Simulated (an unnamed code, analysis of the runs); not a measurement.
# Scatterers in a linear Sn chain, part 5 of 6

Wanted: T(E), conductance and thermopower of the chain with each of a few defects.

unnamed code; DFT PBE, plane waves, PAW; relaxation of a chain's period (the session's first sound run).

So far, conductance of the junction (G₀): step 5 (transmission, 14 atoms, spin none, defect HH set into the …) 0.360.

## 8. Transmission, 12 atoms, spin collinear, defect one Sn replaced by Ti

This step: DFT PBE, plane waves, PAW; transmission of a junction in a chain (unnamed code).

The transmission is computed for this geometry, now with spin, unlike the transmission run before, since moments are present or seeded here.

Input file input.yaml:

```yaml
crystal:
  lattice:
    - [7.5, 0.0, 0.0]
    - [0.0, 7.5, 0.0]
    - [0.0, 0.0, 33.8273346008]
  atoms:
    - { symbol: Sn, position: [0.5, 0.5, 0.0] }
    - { symbol: Sn, position: [0.5, 0.5, 0.082402134] }
    - { symbol: Sn, position: [0.5, 0.5, 0.164804267] }
    - { symbol: Sn, position: [0.5, 0.5, 0.247206401] }
    - { symbol: Sn, position: [0.5, 0.5, 0.3342330251], spin: -0.12 }
    - { symbol: Sn, position: [0.5, 0.5, 0.4151257207], spin: 0.14 }
    - { symbol: Ti, position: [0.5, 0.5, 0.5], spin: 1.97 }
    - { symbol: Sn, position: [0.5, 0.5, 0.5848742793], spin: 0.14 }
    - { symbol: Sn, position: [0.5, 0.5, 0.6657669749], spin: -0.12 }
    - { symbol: Sn, position: [0.5, 0.5, 0.752793599] }
    - { symbol: Sn, position: [0.5, 0.5, 0.835195733] }
    - { symbol: Sn, position: [0.5, 0.5, 0.917597866] }
magnetization:
  spin_polarized: true
kpoints:
  mp_grid: { grid: [1, 1, 4] }
scf:
  occupations: { method: fermi_dirac, width: 0.05 }
hamiltonian:
  xc: pbe
output:
  transmission:
    e_range: [-2, 2]
    de: 0.035
    kmesh: [1, 1]
    reduced_basis: true
    leads: [[11, 0]]
  dos: { projected: true, e_range: [-4, 3] }
  write_potential: true
  write_density: true
  volumetric_format: npy
```

Started as:

```sh
$ dft run input.yaml --threads 4 --pin off --max-ram 8192MiB --backend cpu --events-out ev --progress --plain --runs-dir out
```

Numbers of over 12 decimals in the logs are rounded to 6 here.

What it wrote:

```text
[...]
Crystal: 12 atoms, lattice volume = 1902.788 Å³
Basis set: ecut = 420 eV, 37249 PW (Γ)
Bands: 102, of which v1, the nominal top of the filled ones, is band 83 counted from 1 (82 counted from 0)
Symmetry: 16 space group operations
[...]
k-points: 3 of 4
[...]
Starting moments: Σ|m| = 2.49 μB on 5 of 12 sites
[...]
SCF iter   1: F=—  HF=-68747.238244 eV  |F-HF|=—  |Δ(HF+E_count)|=         —  Δρ=4.53e-3 (↑4.53e-3 ↓4.23e-3)  dr2=5.74e0  dr2_m=2.15e-2  M=2.048 μB ∫|m|=2.856 μB  β_m=0.30  ethr=3.10e-3  ⟨swp⟩=7.3  Hψ=2628  notcnv=0
[...]
SCF iter  16: F=-68747.507225 eV  HF=-68747.507225 eV  |F-HF|=1.21e-8  |Δ(HF+E_count)|=   4.59e-8  Δρ=5.57e-7 (↑5.57e-7 ↓3.09e-7)  dr2=2.02e-8  dr2_m=2.63e-9  M=3.948 μB ∫|m|=7.002 μB  ethr=1.78e-11  ⟨swp⟩=4.2  Hψ=1395  notcnv=0
SCF 1 converged in 16 iterations: F = -68747.507225 eV  dr2 = 2.02e-8
[...]
transmission: 86 of 516 steps passed
transmission: 129 of 516 steps passed
[...]
transmission: 516 of 516 steps passed
Symmetry: 8 space group operations
[...]
SCF iter   4: F=—  HF=-68747.506436 eV  |F-HF|=—  |Δ(HF+E_count)|=   1.07e-3  Δρ=8.26e-5 (↑8.26e-5 ↓2.27e-5)  dr2=1.58e-3  dr2_m=2.85e-5  M=3.945 μB ∫|m|=6.996 μB  ethr=6.02e-7  ⟨swp⟩=1.0  Hψ=1505  notcnv=0
an SCF along what the orbitals of the run's state read of its open shells (or to have them read: on a GPU, or by another smearing), with 8 of the crystal's symmetry operations given up, reached no lower state that the run goes on to. This is no proof of a minimum
[...]
SCF iter   3: F=—  HF=-68747.493072 eV  |F-HF|=—  |Δ(HF+E_count)|=   1.66e-2  Δρ=5.20e-4 (↑5.20e-4 ↓1.04e-4)  dr2=3.22e-2  dr2_m=1.07e-3  M=3.932 μB ∫|m|=6.977 μB  ethr=6.02e-7  ⟨swp⟩=1.2  Hψ=2001  notcnv=0
[...]
SCF converged after 16 iterations
Magnetization: 3.9482 μB (84.9741 up, 81.0259 down)
Absolute magnetization: 7.0439 μB (∫|ρ↑−ρ↓|, with the PAW one-centre terms)
[...]
Per-site moments (μB) at R_I (Å): [(0.137872, 1.149821), (-0.079943, 1.149821), (0.038378, 1.149821), (0.110188, 1.149821), (-0.126666, 1.128759), (0.139747, 1.128759), (1.965512, 1.184317), (0.139747, 1.128759), (-0.126666, 1.128759), (0.110188, 1.149821), (0.038378, 1.149821), (-0.079943, 1.149821)]
Free energy (F): -68747.507225 eV
[...]
Internal energy: -68747.432725 eV  (E = F + TS)
E sigma→0 (E₀):  -68747.469975 eV
Entropy (-TS):   -0.074500 eV (-6.208 meV/atom)
Fermi energy:    -1.764158 eV
[...]
--- Band table (eV; the first three rows and the last of 6) ---
  k-point 0 ↑: bands = [... 79 lower, -2.1980, -2.1980, -1.9721, -1.9708, -1.8363, -1.8363, -1.8147, -1.5367, ... 15 higher]
  k-point 1 ↑: bands = [... 79 lower, -2.1188, -2.1188, -1.9708, -1.9026, -1.8970, -1.8970, -1.6025, -1.4635, ... 15 higher]
  k-point 2 ↑: bands = [... 79 lower, -2.0196, -2.0196, -1.9968, -1.9968, -1.9708, -1.8947, -1.3469, -1.3466, ... 15 higher]
  k-point 2 ↓: bands = [... 79 lower, -1.9661, -1.9661, -1.5859, -1.5859, -1.2085, -1.1969, -1.1969, -0.8489, ... 15 higher]
--- Transmission ---
  basis      : 497 plane waves across, 43 finite elements along
  points     : 1, standing for a mesh of 1 x 1
[...]
filled         : 8.0 meV under the level at which it is neutral
    channels       : 3.000000e0 up, 3.000000e0 down
[...]
junction   : crystal 0 to crystal 0, 0.70 to 31.74 Å
    transmission   : 8.548219e-1 up, 3.443542e-1 down
    error estimate : 7.280861e-5 up, 4.378350e-5 down from the reduction of the transverse basis, at the most 5.666100e-4 at 1.955000 eV
    conductance    : 8.3888e13 S/m² at 300 K (8.4028e13 on every other energy)
[...]
resistance     : 8.9595e-3 Ω µm² beyond half of each lead's own
```

Wall time 3.1 min (4 threads of AMD EPYC 9B14 (Zen 4), shared host); peak memory 4.7 GiB; 12 min of CPU time.

This step gave:

* energy at zero smearing: -68747.4700 eV
* total moment: 3.948 μB
* absolute moment: 7.044 μB
* transmission at the energy nearest the Fermi level, spin up: 0.8548
* transmission at the energy nearest the Fermi level, spin down: 0.3444
* channels at the energy nearest the Fermi level, spin up: 3
* channels at the energy nearest the Fermi level, spin down: 3
* step of the lead's Hamiltonian: 233.2 meV
* conductance of the junction: 0.6090 G₀

Transmission against energy, zero at the Fermi level:

```
energy (eV)  spin up  spin down
     -2.000    0.543      0.230
     -1.790    0.572      0.269
     -1.615    0.598      0.301
     -1.405    0.625      0.334
     -1.195    0.642      0.356
     -0.985    0.646      0.367
     -0.810    0.640      0.368
     -0.600     2.52      0.361
     -0.530     2.61      0.360
     -0.390     1.81      0.555
     -0.215     2.62      0.365
     -0.005    0.855      0.344
      0.205    0.946      0.389
      0.415     1.91      0.485
      0.590     2.43      0.484
      0.800     2.30      0.567
      1.010     2.04       1.05
      1.185     1.78       1.83
      1.395     1.76       1.99
      1.535     2.02       2.07
      1.605     2.21       1.13
      1.815     2.57       1.11
```

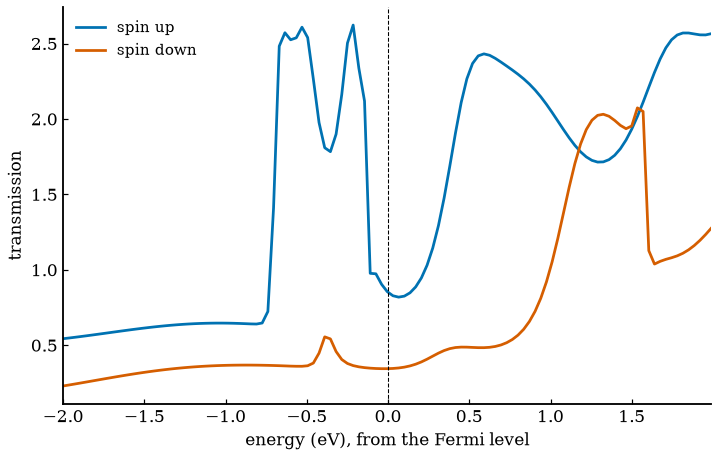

Transmission, plotted against energy.

Table of open channels of the lead by energy, zero at the Fermi level:

```
energy (eV)  spin up  spin down
    -2.0000        1          1
    -1.7550        1          1
    -1.5100        1          1
    -1.2650        1          1
    -0.9850        1          1
    -0.7400        3          1
    -0.4950        3          3
    -0.2500        3          3
    -0.0050        3          3
     0.2400        3          3
     0.4850        3          3
     0.7650        3          3
     1.0100        3          3
     1.2550        3          3
     1.5000        3          3
     1.7450        3          3
```

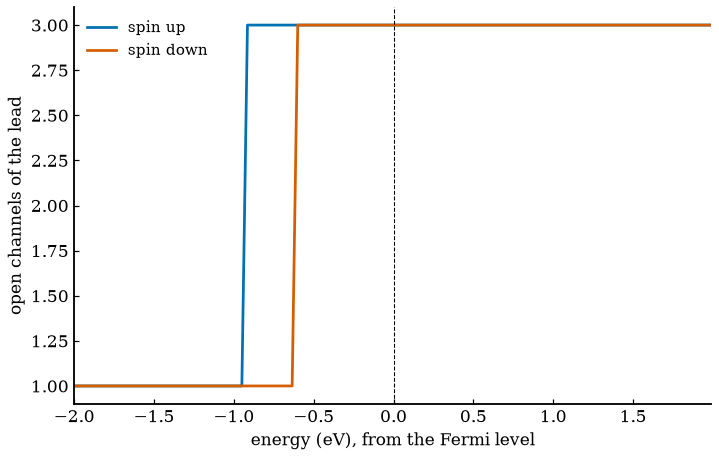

Open channels of the lead against energy.

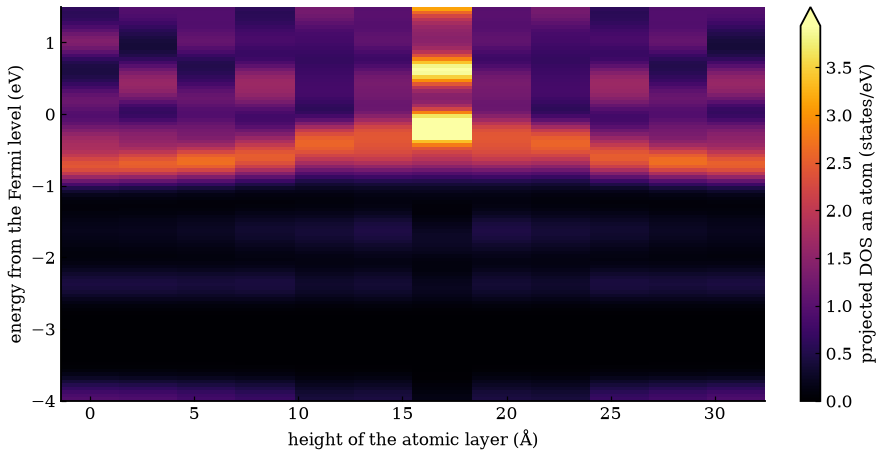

Projected DOS an atom over height of the atomic layer and energy from the Fermi level. Layers: Sn Sn Sn Sn Sn Sn Ti Sn Sn Sn Sn Sn (hydrogen named only where alone); broadened by a Gaussian of 0.15 eV, since few k-points sample the long cell.

The conductance is 0.609 G₀, with 3 spin-up and 3 spin-down channels open in the lead. The lead's Hamiltonian steps by 233.2 meV, which the program calls too much for a lead. The largest term of the program's error estimate is 89 %.

## 9. Landauer integrals, 12 atoms

This step: Landauer integrals over the computed T(E), interpolated linearly between its energies (analysis of the runs above).

This step gave:

- conductance at 300 K, interpolated from T(E): 0.6105 G₀
- thermopower at 300 K: 8.570 μV/K
- Lorenz number over L0: 1.098
- spin polarisation of the transmission: 42.36 %

T(E) held rigid; rough near sharp steps of T(E). The conductance at 300 K by shift of the leads' level:

```
shift of the leads' level (eV)  conductance at 300 K (G₀)
                         -1.50                      0.467
                         -1.25                      0.495
                         -1.00                      0.506
                         -0.75                      0.666
                         -0.50                       1.41
                         -0.25                       1.36
                          0.00                      0.611
                          0.25                      0.751
                          0.50                       1.38
                          0.75                       1.43
                          1.00                       1.54
                          1.25                       1.85
                          1.50                       1.95
```

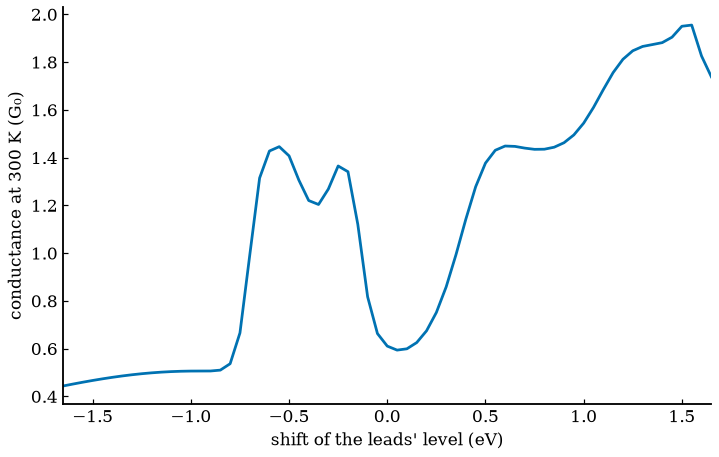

Conductance at 300 K against shift of the leads' level.

T(E) held rigid; rough near sharp steps of T(E). Table of thermopower at 300 K by shift of the leads' level:

```
shift of the leads' level (eV)  thermopower at 300 K (μV/K)
                         -1.50                        -2.22
                         -1.25                        -1.19
                         -1.00                       -0.145
                         -0.75                        -48.9
                         -0.50                         7.31
                         -0.25                        -4.38
                          0.00                         8.57
                          0.25                        -17.9
                          0.50                        -8.11
                          0.75                        0.227
                          1.00                        -5.45
                          1.25                        -2.12
                          1.50                        -2.31
```

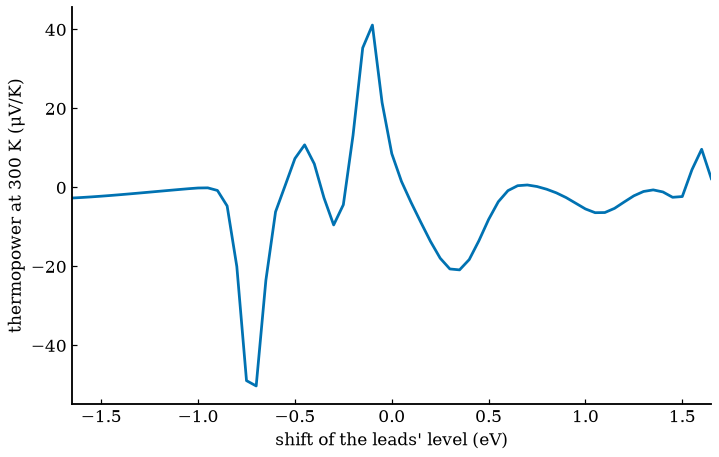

Thermopower at 300 K, plotted against shift of the leads' level.

The two levels move by half the bias each and T(E) is held rigid. Table of current from the zero-bias T(E) by bias:

```
bias (V)  current from the zero-bias T(E) (μA)
   0.000                                     0
   0.100                                  4.77
   0.200                                  9.89
   0.300                                  16.0
   0.400                                  23.3
   0.500                                  31.4
   0.600                                  39.6
   0.700                                  47.9
   0.800                                  56.8
   0.900                                  66.3
   1.000                                  76.7
   1.100                                  87.7
   1.200                                  98.9
   1.300                                   110
   1.400                                   120
   1.500                                   129
   1.600                                   137
   1.700                                   144
   1.800                                   152
   1.900                                   159
   2.000                                   167
```

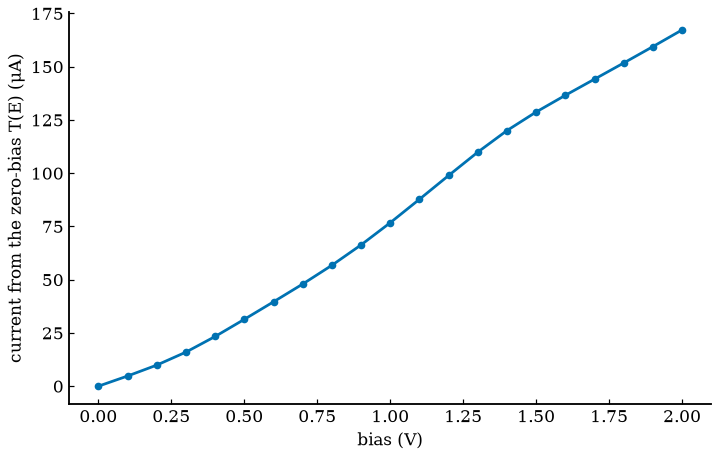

Current from the zero-bias T(E), plotted against bias.

The thermopower is 8.57 μV/K. The Lorenz ratio is 1.10, where the Wiedemann-Franz law gives 1. Moving the level by up to 0.1 eV either way gives -3.8 to 41 μV/K.

## 10. The open system, 12 atoms, spin none, defect one atom moved sideways, not relaxed

This step: DFT PBE, plane waves, PAW; transmission of a junction in a chain (unnamed code).

System of this step: linear Sn chain, one atom moved sideways, not relaxed. The cell holds 12 atoms: 12 Sn. Its edges and angles: a = 7.500 Å, b = 7.500 Å, c = 33.449 Å, α = 90.0°, β = 90.0°, γ = 90.0°. Regions: held atoms, 8 atoms (8 Sn); free atoms, 4 atoms (4 Sn). Vacuum lies along a and b. The structure's axis is c.

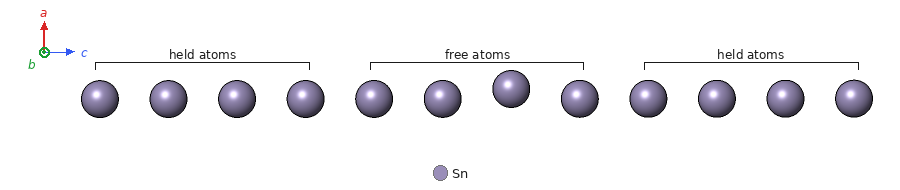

The cell of this step (tin purple).

The transmission is computed for this geometry, without spin, unlike the transmission run before.

input.yaml, the sections that differ from step 8:

```yaml
crystal:
  lattice:
    - [7.5, 0.0, 0.0]
    - [0.0, 7.5, 0.0]
    - [0.0, 0.0, 33.4493346008]
  atoms:
    - { symbol: Sn, position: [0.5, 0.5, 0.0] }
    - { symbol: Sn, position: [0.5, 0.5, 0.083333333] }
    - { symbol: Sn, position: [0.5, 0.5, 0.166666667] }
    - { symbol: Sn, position: [0.5, 0.5, 0.25] }
    - { symbol: Sn, position: [0.5, 0.5, 0.333333333] }
    - { symbol: Sn, position: [0.5, 0.5, 0.416666667] }
    - { symbol: Sn, position: [0.553333333, 0.5, 0.5] }
    - { symbol: Sn, position: [0.5, 0.5, 0.583333333] }
    - { symbol: Sn, position: [0.5, 0.5, 0.666666667] }
    - { symbol: Sn, position: [0.5, 0.5, 0.75] }
    - { symbol: Sn, position: [0.5, 0.5, 0.833333333] }
    - { symbol: Sn, position: [0.5, 0.5, 0.916666667] }
# kpoints, scf, hamiltonian, output: as in step 8
# magnetization: removed
```

What it wrote:

```text
[...]
Crystal: 12 atoms, lattice volume = 1881.525 Å³
Basis set: ecut = 420 eV, 36807 PW (Γ)
Bands: 101, of which v1, the nominal top of the filled ones, is band 84 counted from 1 (83 counted from 0)
Symmetry: 4 space group operations
[...]
k-points: 3 of 4
[...]
SCF iter   1: F=—  HF=-72274.060100 eV  |F-HF|=—  |Δ(HF+E_count)|=         —  Δρ=1.40e-3  dr2=6.96e-2  ethr=1.77e-3  ⟨swp⟩=6.7  Hψ=1108  notcnv=0
[...]
SCF iter   7: F=-72274.053914 eV  HF=-72274.053914 eV  |F-HF|=5.88e-9  |Δ(HF+E_count)|=   1.07e-8  Δρ=1.19e-6  dr2=4.66e-8  ethr=5.95e-11  ⟨swp⟩=9.0  Hψ=1156  notcnv=0
SCF 1 converged in 7 iterations: F = -72274.053914 eV  dr2 = 4.66e-8
[...]
transmission: 42 of 252 steps passed
transmission: 84 of 252 steps passed
[...]
transmission: 252 of 252 steps passed
[...]
SCF converged after 7 iterations
Free energy (F): -72274.053914 eV
[...]
Internal energy: -72273.924263 eV  (E = F + TS)
E sigma→0 (E₀):  -72273.989088 eV
Entropy (-TS):   -0.129651 eV (-10.804 meV/atom)
Fermi energy:    -1.734730 eV
[...]
--- Band table (eV) ---
  k-point 0: bands = [... 80 lower, -2.3059, -1.9156, -1.9141, -1.9114, -1.8971, -1.2240, -1.2231, -1.2023, ... 13 higher]
  k-point 1: bands = [... 80 lower, -2.1346, -2.0497, -2.0454, -1.7589, -1.7366, -1.4410, -1.4029, -1.0184, ... 13 higher]
  k-point 2: bands = [... 80 lower, -2.1716, -2.1668, -1.7146, -1.7028, -1.5902, -1.5873, -1.5055, -1.4670, ... 13 higher]
--- Transmission ---
  basis      : 497 plane waves across, 42 finite elements along
  points     : 1, standing for a mesh of 1 x 1
[...]
filled         : 6.4 meV over the level at which it is neutral
    channels       : 3.000000e0 a spin
[...]
junction   : crystal 0 to crystal 0, 0.70 to 31.36 Å
    transmission   : 2.979766e0 a spin
[...]
conductance    : 4.1046e14 S/m² at 300 K (4.1046e14 on every other energy)
[...]
resistance     : 1.6371e-5 Ω µm² beyond half of each lead's own
```

Run time: 38 s. Hardware: 4 threads; peak memory 2.4 GiB; 2.3 min of CPU time.

Numbers from this step:

* energy at zero smearing: -72273.9891 eV
* transmission at the energy nearest the Fermi level, one spin: 2.980
* step of the lead's Hamiltonian: 1 meV
* conductance of the junction: 2.980 G₀

The transmission, one spin by energy, zero at the Fermi level:

```
energy (eV)  transmission, one spin
    -2.0000                   0.993
    -1.7550                   0.992
    -1.5100                   0.991
    -1.2650                   0.988
    -0.9850                   0.974
    -0.7400                    2.40
    -0.4950                    2.88
    -0.2500                    2.96
    -0.0050                    2.98
     0.2400                    2.99
     0.4850                    3.00
     0.7650                    3.00
     1.0100                    3.00
     1.2550                    3.00
     1.5000                    2.99
     1.7450                    2.98
```

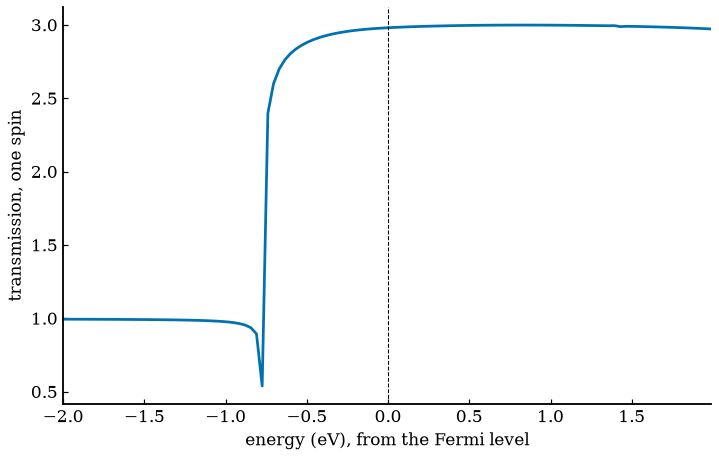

Transmission, one spin against energy.

Open channels of the lead, one spin against energy, zero at the Fermi level:

```
energy (eV)  open channels of the lead, one spin
     -2.000                                    1
     -1.790                                    1
     -1.615                                    1
     -1.405                                    1
     -1.195                                    1
     -0.985                                    1
     -0.810                                    1
     -0.600                                    3
     -0.390                                    3
     -0.215                                    3
     -0.005                                    3
      0.205                                    3
      0.415                                    3
      0.590                                    3
      0.800                                    3
      1.010                                    3
      1.185                                    3
      1.395                                    3
      1.605                                    3
      1.815                                    3
```

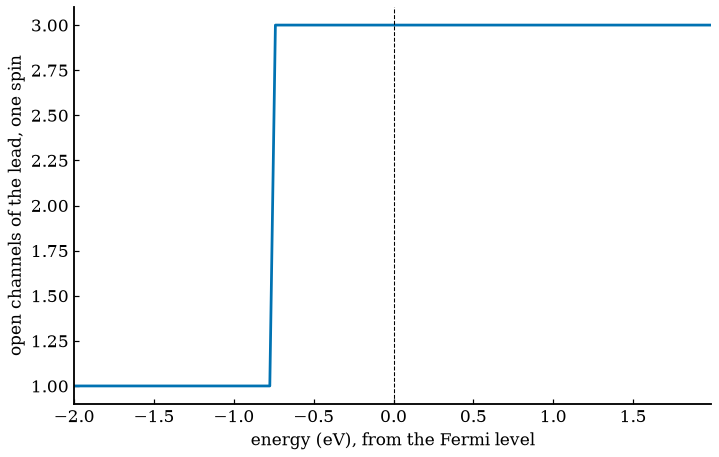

Open channels of the lead, one spin against energy.

(Continued in part 6 of 6.)

[Logs are printed without paths, hosts, clocks, repeated set-up lines and the standing remarks that a program may print on its own settings, such as how far it seeks lower states.]

[Hosts, paths, dates, database ids (printed as entryN), source tags and the programs' standing remarks are cut or masked in the printed files.]
